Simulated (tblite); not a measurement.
Geometry relaxation of C$_{4}$H$_{10}$OSi$_{2}$ (part 1 of 2)

- system: C$_{4}$H$_{10}$OSi$_{2}$, SMILES [SiH3]O[SiH]1CC=CC1
- method: GFN2-xTB geometry optimisation, gas phase (tblite 0.8.0)

It belongs to a series of runs on one base structure; here: H on Si replaced by OSiH3.

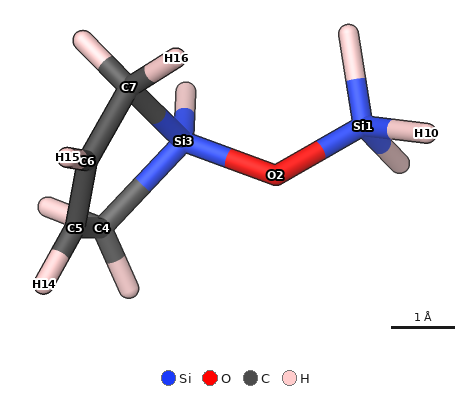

Fig. 1: The input geometry (stick view, seen at a tilt; atoms are numbered from 1 in the order of the input).

Input file
```
{"job": {"kind": "relax", "xc": "GFN2-xTB", "basis": "xTB"}, "charge": 0, "multiplicity": 1}
Si     2.766400    -1.022500     0.250600
O      1.121700    -0.794200     0.630600
Si     0.145900    -0.226900    -0.603000
C     -1.641100    -0.848600    -0.460600
C     -2.140400     0.121100     0.534200
C     -1.530300     1.243500     0.664500
C     -0.335900     1.534200    -0.154500
H      3.096600    -2.348700    -0.217200
H      3.269700     0.047700    -0.637200
H      3.490900    -0.828700     1.535500
H      0.663300    -0.360600    -1.948800
H     -2.175500    -0.659800    -1.406700
H     -1.692200    -1.905800    -0.135300
H     -3.047800    -0.129300     1.134000
H     -1.882400     2.026400     1.409300
H      0.472500     2.035200     0.449600
H     -0.588500     2.129100    -1.055100
```

The first line tells a small driver script what to run in tblite; the rest is the geometry in Å.

Command:
```bash
OMP_NUM_THREADS=1 python <driver script> task.json out
```

What the program printed
```
step      E/eV     max force
  0    -577.79930    3.875
  1    -578.00833    2.966
  2    -578.13660    1.091
  3    -578.20482    0.742
  4    -578.27005    0.946
  5    -578.31438    0.499
  6    -578.33479    0.385
  7    -578.35221    0.317
  8    -578.36380    0.313
  9    -578.37123    0.276
 10    -578.37851    0.270
 11    -578.38980    0.319
 12    -578.40699    0.508
 13    -578.42792    0.484
 14    -578.44472    0.253
 15    -578.45503    0.263
 16    -578.46739    0.307
 17    -578.48625    0.477
 18    -578.50319    0.402
 19    -578.51348    0.216
 20    -578.51984    0.171
 21    -578.52463    0.199
 22    -578.53020    0.215
 23    -578.53683    0.185
 24    -578.54371    0.213
 25    -578.55017    0.219
 26    -578.55484    0.180
 27    -578.55881    0.134
 28    -578.56259    0.154
 29    -578.56578    0.167
 30    -578.56840    0.138
 31    -578.57109    0.094
 32    -578.57355    0.120
 33    -578.57559    0.128
 34    -578.57722    0.116
 35    -578.57875    0.110
 36    -578.58079    0.125
 37    -578.58370    0.145
 38    -578.58687    0.144
 39    -578.58923    0.110
 40    -578.59090    0.080
 41    -578.59234    0.085
 42    -578.59319    0.112
 43    -578.59468    0.135
 44    -578.59572    0.094
 45    -578.59701    0.052
 46    -578.59743    0.042
 47    -578.59773    0.024
 48    -578.59782    0.021
 49    -578.59790    0.023
 50    -578.59800    0.029
 51    -578.59811    0.027
 52    -578.59819    0.018
 53    -578.59824    0.016
 54    -578.59826    0.012
 55    -578.59829    0.013
 56    -578.59832    0.012
 57    -578.59834    0.012
 58    -578.59837    0.011
 59    -578.59839    0.012
 60    -578.59842    0.010
 61    -578.59844    0.010
 62    -578.59845    0.008
```

Trajectory as extended XYZ (Å, eV, eV/Å), 28 of the 63 frames kept, from step=0 to step=62
```
17
Properties=species:S:1:pos:R:3:forces:R:3 step=0 energy=-577.79930
Si    2.7664   -1.0225    0.2506   -0.3120   0.7580   1.3480
O     1.1217   -0.7942    0.6306    1.2650  -0.0680  -1.8340
Si    0.1459   -0.2269   -0.6030    0.2300  -0.4230   0.4800
C    -1.6411   -0.8486   -0.4606    0.5880  -0.6310  -0.3020
C    -2.1404    0.1211    0.5342   -2.4380  -2.1120   0.8640
C    -1.5303    1.2435    0.6645    0.1100   3.4770   1.7080
C    -0.3359    1.5342   -0.1545    1.1400   0.5620  -0.0180
H     3.0966   -2.3487   -0.2172   -0.3010  -0.2240  -0.2680
H     3.2697    0.0477   -0.6372   -0.2850  -0.3040   0.0290
H     3.4909   -0.8287    1.5355   -0.4450  -0.0450  -0.2450
H     0.6633   -0.3606   -1.9488    0.2620  -0.1450  -0.2700
H    -2.1755   -0.6598   -1.4067    0.1720  -0.5660   0.3300
H    -1.6922   -1.9058   -0.1353   -0.4500   0.6160  -0.3140
H    -3.0478   -0.1293    1.1340    0.7380   0.1700  -0.5370
H    -1.8824    2.0264    1.4093    0.4160  -0.9010  -0.9730
H     0.4725    2.0352    0.4496   -0.8990  -0.0940  -0.6750
H    -0.5885    2.1291   -1.0551    0.2090  -0.0690   0.6780
17
Properties=species:S:1:pos:R:3:forces:R:3 step=2 energy=-578.13660
Si    2.7620   -1.0061    0.2818    0.3960   0.0090   0.1950
O     1.1544   -0.7967    0.5836    0.5600  -0.1130  -0.9290
Si    0.1503   -0.2351   -0.5939    0.0140   0.0660  -0.2410
C    -1.6285   -0.8597   -0.4641    0.0860   0.3730   0.3520
C    -2.1670    0.1116    0.5522    0.3640   0.3950  -0.0560
C    -1.5425    1.2793    0.6906    0.0020  -0.4370  -0.3100
C    -0.3149    1.5441   -0.1522   -0.4100  -0.3650   0.2450
H     3.0873   -2.3515   -0.2233   -0.3450   0.2170  -0.0510
H     3.2618    0.0391   -0.6360   -0.2090  -0.2470   0.0620
H     3.4795   -0.8294    1.5318   -0.2020   0.0470   0.2770
H     0.6701   -0.3646   -1.9547    0.1460  -0.1110  -0.0260
H    -2.1704   -0.6756   -1.3989    0.1620  -0.4300   0.1460
H    -1.7045   -1.8935   -0.1434   -0.3700  -0.0120  -0.1050
H    -3.0402   -0.1290    1.1272   -0.2180  -0.1290   0.0690
H    -1.8759    2.0144    1.3940   -0.0890   0.2980   0.1360
H     0.4536    2.0363    0.4340   -0.0430   0.3650  -0.0800
H    -0.5823    2.1284   -1.0385    0.1580   0.0760   0.3160
17
Properties=species:S:1:pos:R:3:forces:R:3 step=5 energy=-578.31438
Si    2.8144   -1.0044    0.3041    0.2580  -0.1470  -0.1810
O     1.2141   -0.8108    0.4670   -0.1160  -0.1330  -0.0240
Si    0.1561   -0.2321   -0.6219   -0.0520   0.0910  -0.2340
C    -1.6168   -0.8450   -0.4347   -0.0910  -0.2040  -0.0300
C    -2.1675    0.1246    0.5623   -0.3080  -0.3410   0.0280
C    -1.5513    1.2820    0.6930    0.0430   0.3190   0.2370
C    -0.3278    1.5255   -0.1294    0.1470   0.1890  -0.0250
H     3.0467   -2.3329   -0.2326   -0.0120  -0.1830  -0.0780
H     3.2414    0.0133   -0.6333    0.2310   0.1690  -0.1990
H     3.4559   -0.8224    1.5753   -0.0160   0.0740   0.4930
H     0.6899   -0.3788   -1.9650    0.0680  -0.0340  -0.2320
H    -2.1497   -0.7262   -1.3799    0.0330   0.0270  -0.0330
H    -1.7493   -1.8842   -0.1541   -0.0570  -0.0710   0.2430
H    -3.0524   -0.1392    1.1259    0.0110   0.0270  -0.0460
H    -1.8796    2.0348    1.3932   -0.0430   0.0950  -0.0300
H     0.4348    2.0722    0.4186    0.0190   0.0660   0.1760
H    -0.5660    2.1357   -0.9985   -0.1140   0.0570  -0.0640
17
Properties=species:S:1:pos:R:3:forces:R:3 step=7 energy=-578.35221
Si    2.8456   -1.0105    0.3035   -0.0890   0.0830   0.0870
O     1.2292   -0.8237    0.4248    0.0530  -0.0790  -0.0420
Si    0.1555   -0.2261   -0.6435    0.0140  -0.0090   0.0350
C    -1.6182   -0.8509   -0.4260   -0.0170  -0.0820  -0.0440
C    -2.1762    0.1214    0.5664    0.1490   0.2530  -0.0180
C    -1.5553    1.2880    0.7032   -0.0810  -0.2400  -0.0100
C    -0.3261    1.5300   -0.1222    0.0020   0.1340   0.0030
H     3.0330   -2.3391   -0.2407    0.1120  -0.2430  -0.0570
H     3.2495    0.0144   -0.6441    0.2900   0.0920  -0.0900
H     3.4451   -0.8160    1.6170   -0.1600   0.0020   0.0420
H     0.7004   -0.3854   -1.9831   -0.0130   0.0140  -0.2020
H    -2.1414   -0.7415   -1.3762   -0.0540   0.0790  -0.0670
H    -1.7673   -1.8865   -0.1421    0.0490  -0.0880   0.2570
H    -3.0591   -0.1420    1.1247   -0.0920   0.0050   0.0250
H    -1.8845    2.0493    1.3929   -0.0570   0.0460  -0.0090
H     0.4305    2.0883    0.4247    0.0270  -0.0270   0.1630
H    -0.5677    2.1422   -0.9893   -0.1340   0.0600  -0.0750
17
Properties=species:S:1:pos:R:3:forces:R:3 step=9 energy=-578.37123
Si    2.8564   -1.0113    0.3031   -0.0630   0.0240  -0.0030
O     1.2347   -0.8339    0.4073    0.0740  -0.0020  -0.1120
Si    0.1559   -0.2231   -0.6534    0.0250  -0.0160   0.0290
C    -1.6207   -0.8584   -0.4245    0.0410   0.0540   0.0270
C    -2.1784    0.1233    0.5662    0.0920   0.1170  -0.0250
C    -1.5564    1.2873    0.7089   -0.0080  -0.0870  -0.0860
C    -0.3254    1.5394   -0.1197   -0.0510  -0.0420   0.0040
H     3.0349   -2.3550   -0.2465    0.1150   0.0250   0.0600
H     3.2726    0.0206   -0.6538    0.2100  -0.0990   0.1020
H     3.4310   -0.8128    1.6395   -0.2130  -0.0310  -0.1720
H     0.7031   -0.3869   -2.0027   -0.0980   0.0520  -0.0180
H    -2.1413   -0.7424   -1.3783   -0.0460  -0.0180   0.0410
H    -1.7712   -1.8924   -0.1198    0.0720   0.0580   0.1200
H    -3.0652   -0.1415    1.1240   -0.0050   0.0370  -0.0240
H    -1.8901    2.0572    1.3913   -0.0340  -0.0490  -0.0420
H     0.4306    2.0933    0.4387   -0.0510  -0.0580   0.0360
H    -0.5775    2.1487   -0.9902   -0.0580   0.0340   0.0620
17
Properties=species:S:1:pos:R:3:forces:R:3 step=11 energy=-578.38980
Si    2.8613   -1.0114    0.2997    0.1130  -0.1320  -0.2030
O     1.2436   -0.8434    0.3835   -0.0570   0.0530  -0.0980
Si    0.1578   -0.2212   -0.6608   -0.0520   0.0500  -0.1020
C    -1.6197   -0.8617   -0.4215    0.0380   0.0800   0.0720
C    -2.1771    0.1287    0.5639   -0.1640  -0.2730  -0.0160
C    -1.5564    1.2855    0.7086    0.0690   0.2650  -0.0170
C    -0.3275    1.5452   -0.1180    0.0040  -0.1310  -0.0220
H     3.0487   -2.3676   -0.2458    0.0970   0.2040   0.1240
H     3.3152    0.0178   -0.6534    0.1250  -0.1770   0.1770
H     3.3985   -0.8127    1.6454   -0.1470  -0.0190  -0.0890
H     0.6956   -0.3828   -2.0225   -0.1420   0.0760   0.1150
H    -2.1457   -0.7443   -1.3761    0.0020  -0.1300   0.1570
H    -1.7668   -1.8916   -0.0874    0.0750   0.1760  -0.0410
H    -3.0695   -0.1367    1.1201    0.0910   0.0680  -0.0800
H    -1.8982    2.0589    1.3850   -0.0110  -0.0670  -0.0450
H     0.4258    2.0914    0.4553   -0.0860  -0.0500  -0.0790
H    -0.5925    2.1579   -0.9858    0.0450   0.0060   0.1470
17
Properties=species:S:1:pos:R:3:forces:R:3 step=14 energy=-578.44472
Si    2.8975   -1.0274    0.2699    0.0100  -0.0860  -0.0420
O     1.2816   -0.8685    0.2594   -0.1040   0.1070  -0.0480
Si    0.1542   -0.2061   -0.7025   -0.1380   0.1010  -0.0670
C    -1.6078   -0.8607   -0.3961   -0.0290  -0.0130   0.0190
C    -2.1812    0.1376    0.5583   -0.1700  -0.1550   0.0490
C    -1.5644    1.2921    0.7026   -0.0640   0.1570   0.0780
C    -0.3354    1.5461   -0.1106    0.0060   0.0200  -0.0030
H     3.1069   -2.3826   -0.2286    0.1400  -0.0290   0.0160
H     3.4775   -0.0234   -0.6256    0.0480  -0.0530   0.0530
H     3.2602   -0.8143    1.6599    0.0530  -0.0040   0.0950
H     0.6501   -0.3577   -2.0766   -0.1440   0.1140   0.0410
H    -2.1573   -0.7850   -1.3401   -0.0150  -0.2210   0.1060
H    -1.7458   -1.8627    0.0097    0.1440  -0.0260  -0.2070
H    -3.0808   -0.1148    1.0983   -0.0580  -0.0120   0.0070
H    -1.9292    2.0639    1.3607   -0.0020   0.0970   0.0570
H     0.3956    2.0837    0.4932    0.1100  -0.0130  -0.1370
H    -0.6287    2.1919   -0.9419    0.2140   0.0170  -0.0160
17
Properties=species:S:1:pos:R:3:forces:R:3 step=16 energy=-578.46739
Si    2.9098   -1.0393    0.2562   -0.1510   0.0810   0.2100
O     1.2926   -0.8687    0.2004    0.0470   0.0680  -0.0480
Si    0.1422   -0.1927   -0.7225   -0.0440   0.0410   0.0710
C    -1.6033   -0.8580   -0.3827   -0.0660  -0.0390  -0.0090
C    -2.1899    0.1379    0.5597    0.0910   0.2800   0.0540
C    -1.5754    1.2998    0.7018   -0.1260  -0.1870   0.0100
C    -0.3404    1.5451   -0.1069   -0.0770   0.1360   0.0680
H     3.1446   -2.3881   -0.2179    0.1220  -0.2120  -0.0520
H     3.5500   -0.0493   -0.6051    0.0320   0.0240  -0.0210
H     3.2030   -0.8167    1.6655    0.0750  -0.0230   0.0330
H     0.6165   -0.3364   -2.0938   -0.0970   0.1080  -0.1500
H    -2.1647   -0.8218   -1.3152   -0.1040  -0.1360  -0.0820
H    -1.7234   -1.8509    0.0323    0.1590  -0.2560  -0.0600
H    -3.0911   -0.1067    1.0901   -0.1940  -0.0790   0.0890
H    -1.9425    2.0723    1.3548   -0.0190   0.1360   0.0740
H     0.3905    2.0778    0.4958    0.1980  -0.0050  -0.0270
H    -0.6255    2.2077   -0.9226    0.1540   0.0640  -0.1610
17
Properties=species:S:1:pos:R:3:forces:R:3 step=18 energy=-578.50319
Si    2.9180   -1.0566    0.2452   -0.0590   0.1110   0.2530
O     1.3060   -0.8593    0.1100    0.2140   0.0120  -0.0710
Si    0.1162   -0.1655   -0.7502    0.0780  -0.0580   0.1100
C    -1.6044   -0.8584   -0.3628   -0.1170  -0.0940  -0.0290
C    -2.2087    0.1444    0.5666    0.1840   0.3570   0.0050
C    -1.5987    1.3134    0.7050   -0.0450  -0.2460  -0.0640
C    -0.3533    1.5556   -0.0974   -0.0560   0.1600   0.0520
H     3.2195   -2.4113   -0.2021   -0.0370  -0.0550   0.0040
H     3.6676   -0.0906   -0.5708   -0.1430  -0.0420   0.0470
H     3.1225   -0.8233    1.6768    0.0720  -0.0570  -0.0940
H     0.5493   -0.2890   -2.1314   -0.0640   0.1040  -0.2550
H    -2.1870   -0.8941   -1.2803   -0.1390   0.0090  -0.1440
H    -1.6675   -1.8532    0.0590    0.1300  -0.2270   0.1390
H    -3.1207   -0.0988    1.0828   -0.1160  -0.0620   0.0760
H    -1.9645    2.0957    1.3515   -0.0280   0.0370   0.0120
H     0.4019    2.0650    0.4954    0.1170  -0.0240   0.1130
H    -0.6032    2.2379   -0.9073    0.0090   0.0750  -0.1540
17
Properties=species:S:1:pos:R:3:forces:R:3 step=21 energy=-578.52463
Si    2.9255   -1.0613    0.2575    0.0620  -0.0700  -0.0170
O     1.3259   -0.8529    0.0646    0.0000   0.0450  -0.0750
Si    0.1089   -0.1571   -0.7597   -0.0070  -0.0100  -0.0750
C    -1.6137   -0.8683   -0.3564    0.0430  -0.0110  -0.0170
C    -2.2160    0.1533    0.5695   -0.0470  -0.1850  -0.0580
C    -1.6064    1.3187    0.7065    0.0680   0.1020  -0.0480
C    -0.3578    1.5711   -0.0922    0.0720  -0.0700  -0.0710
H     3.2413   -2.4212   -0.1944   -0.0870   0.0740   0.0790
H     3.6957   -0.1098   -0.5537   -0.1170  -0.0010   0.0520
H     3.1027   -0.8301    1.6847    0.0750  -0.0360   0.0500
H     0.5153   -0.2592   -2.1655   -0.1140   0.1040   0.0100
H    -2.2061   -0.9258   -1.2742   -0.0220   0.0130   0.0800
H    -1.6357   -1.8694    0.0776    0.0280   0.0970   0.0660
H    -3.1367   -0.0991    1.0841    0.1200   0.0550  -0.0270
H    -1.9749    2.1078    1.3502   -0.0070  -0.0720  -0.0510
H     0.4151    2.0595    0.5034   -0.0590  -0.0380   0.0560
H    -0.5901    2.2558   -0.9118   -0.0070   0.0030   0.0450
17
Properties=species:S:1:pos:R:3:forces:R:3 step=23 energy=-578.53683
Si    2.9402   -1.0697    0.2664   -0.0780  -0.0070  -0.0880
O     1.3534   -0.8489    0.0012   -0.1180   0.0560  -0.0510
Si    0.1058   -0.1528   -0.7772   -0.0450   0.0460  -0.1120
C    -1.6132   -0.8760   -0.3496    0.0990   0.0300  -0.0190
C    -2.2175    0.1551    0.5649    0.0120  -0.1350  -0.0340
C    -1.6091    1.3224    0.6984    0.0170   0.0120  -0.0400
C    -0.3559    1.5752   -0.0932    0.0240  -0.0880  -0.0270
H     3.2526   -2.4225   -0.1787   -0.0420  -0.1000   0.0500
H     3.7238   -0.1305   -0.5316   -0.0080   0.1070  -0.0030
H     3.0745   -0.8395    1.6933    0.0810  -0.0160   0.1490
H     0.4748   -0.2249   -2.1987   -0.1090   0.0800   0.0780
H    -2.2235   -0.9515   -1.2579    0.0770  -0.0470   0.1620
H    -1.6098   -1.8666    0.1143   -0.0190   0.1490  -0.0310
H    -3.1385   -0.0916    1.0802    0.0960   0.0380  -0.0250
H    -1.9876    2.1089    1.3398    0.0180  -0.0480  -0.0630
H     0.4118    2.0511    0.5214   -0.0630  -0.0430  -0.0200
H    -0.5887    2.2738   -0.9028    0.0600  -0.0340   0.0750
17
Properties=species:S:1:pos:R:3:forces:R:3 step=25 energy=-578.55017
Si    2.9455   -1.0800    0.2725   -0.1430   0.0490  -0.0770
O     1.3802   -0.8342   -0.0848   -0.1180   0.0100  -0.0010
Si    0.0960   -0.1424   -0.8045   -0.0340   0.0780  -0.0570
C    -1.6051   -0.8818   -0.3413    0.0840   0.0430   0.0170
C    -2.2167    0.1527    0.5575    0.1260   0.1230   0.0280
C    -1.6146    1.3256    0.6827   -0.0210  -0.1510  -0.0100
C    -0.3540    1.5736   -0.0960   -0.0510   0.0110   0.0580
H     3.2727   -2.4304   -0.1511   -0.0560  -0.2110   0.0180
H     3.7644   -0.1554   -0.4956    0.0640   0.1930  -0.0520
H     3.0405   -0.8555    1.7040    0.0320  -0.0040   0.1470
H     0.4057   -0.1687   -2.2338   -0.0380   0.0270  -0.0470
H    -2.2434   -0.9948   -1.2218    0.0960  -0.0780   0.0270
H    -1.5685   -1.8517    0.1539   -0.0260  -0.0110   0.0030
H    -3.1364   -0.0794    1.0736   -0.0200  -0.0520   0.0100
H    -2.0028    2.1065    1.3221    0.0210   0.0270  -0.0560
H     0.4056    2.0326    0.5383    0.0130  -0.0340  -0.0070
H    -0.5763    2.2953   -0.8857    0.0720  -0.0180   0.0000
17
Properties=species:S:1:pos:R:3:forces:R:3 step=28 energy=-578.56259
Si    2.9344   -1.0822    0.2751    0.0600  -0.0440  -0.0110
O     1.3842   -0.8192   -0.1322   -0.0340  -0.0440   0.0500
Si    0.0869   -0.1290   -0.8264   -0.0020   0.0410  -0.0250
C    -1.5938   -0.8853   -0.3360    0.0130  -0.0120   0.0680
C    -2.2106    0.1507    0.5556   -0.0280  -0.0310   0.0380
C    -1.6155    1.3234    0.6743    0.0290   0.0810   0.0330
C    -0.3536    1.5746   -0.0949    0.0330   0.0150   0.0040
H     3.2681   -2.4521   -0.1294   -0.1300   0.0560   0.0600
H     3.7727   -0.1487   -0.4766   -0.0180   0.0640   0.0220
H     3.0395   -0.8686    1.7220   -0.0580  -0.0210  -0.1100
H     0.3563   -0.1265   -2.2609    0.0060  -0.0020  -0.0940
H    -2.2454   -1.0301   -1.1977    0.0470  -0.0400  -0.0900
H    -1.5427   -1.8462    0.1721    0.0290  -0.0630   0.0600
H    -3.1328   -0.0792    1.0716    0.0180  -0.0610  -0.0150
H    -2.0077    2.1076    1.3056   -0.0030   0.0480  -0.0210
H     0.4077    2.0169    0.5474    0.0340  -0.0200   0.0300
H    -0.5545    2.3058   -0.8795    0.0050   0.0340   0.0000
17
Properties=species:S:1:pos:R:3:forces:R:3 step=30 energy=-578.56840
Si    2.9288   -1.0810    0.2782    0.0600  -0.0130  -0.0740
O     1.3790   -0.8167   -0.1320   -0.0270  -0.0370   0.0430
Si    0.0871   -0.1238   -0.8340    0.0150  -0.0250  -0.0430
C    -1.5876   -0.8892   -0.3331   -0.0050  -0.0350   0.0100
C    -2.2043    0.1489    0.5571   -0.0500  -0.0860   0.0020
C    -1.6106    1.3224    0.6731   -0.0010   0.0990   0.0050
C    -0.3490    1.5767   -0.0949    0.0410  -0.0140  -0.0250
H     3.2393   -2.4596   -0.1185   -0.0900   0.0970   0.0400
H     3.7505   -0.1279   -0.4747   -0.0250  -0.0270   0.0530
H     3.0541   -0.8752    1.7241   -0.0830  -0.0050  -0.0950
H     0.3463   -0.1152   -2.2761    0.0040  -0.0110   0.0170
H    -2.2365   -1.0374   -1.2002    0.0640  -0.0250   0.0070
H    -1.5389   -1.8508    0.1791    0.0510   0.0120   0.0080
H    -3.1258   -0.0874    1.0723    0.0330  -0.0240  -0.0090
H    -2.0057    2.1101    1.2972   -0.0140   0.0520   0.0120
H     0.4119    2.0106    0.5544    0.0230  -0.0050  -0.0100
H    -0.5455    2.3076   -0.8819    0.0050   0.0470   0.0580
```

The GFN2-xTB geometry optimisation behind this (17 atoms in its input) took 0.4 s of wall time on one thread of Arm Neoverse V2, with a peak memory of 0.18 GiB. The host was shared with other jobs, which can slow a run.
